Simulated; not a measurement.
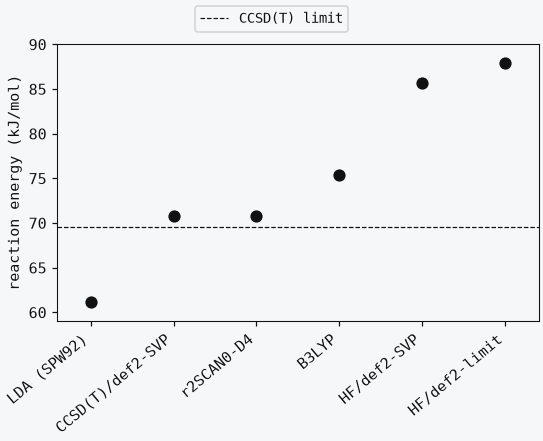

Electronic reaction energy of CH₃ClSSi (Cl[SiH]1CS1) + PH₃ (P) → CH₅PSSi (P[SiH]1CS1) + HCl (Cl) (SMILES in brackets) at several levels (functionals in def2-TZVPP unless a basis is named), isolated molecules at PBE0-D4 triple-zeta geometries, minima by their frequencies, no zero-point or thermal terms. The line is frozen-core CCSD(T) at the basis limit (MP2 extrapolated from triple and quadruple zeta, plus CCSD(T) less MP2 in a smaller set). No dispersion term is added to B3LYP. The distance of CCSD(T)/def2-SVP and HF/def2-SVP to the limit includes basis error.

**What range do the values span, the line included?**

From 61.1 kJ/mol (LDA (SPW92)) to 87.9 kJ/mol (HF/def2-limit).

**Which level comes closest to the line (CCSD(T) limit), and which misses most?**

Closest CCSD(T)/def2-SVP (70.7 kJ/mol) and r2SCAN0-D4 (70.7 kJ/mol), against 69.5 kJ/mol; farthest HF/def2-limit (87.9 kJ/mol).
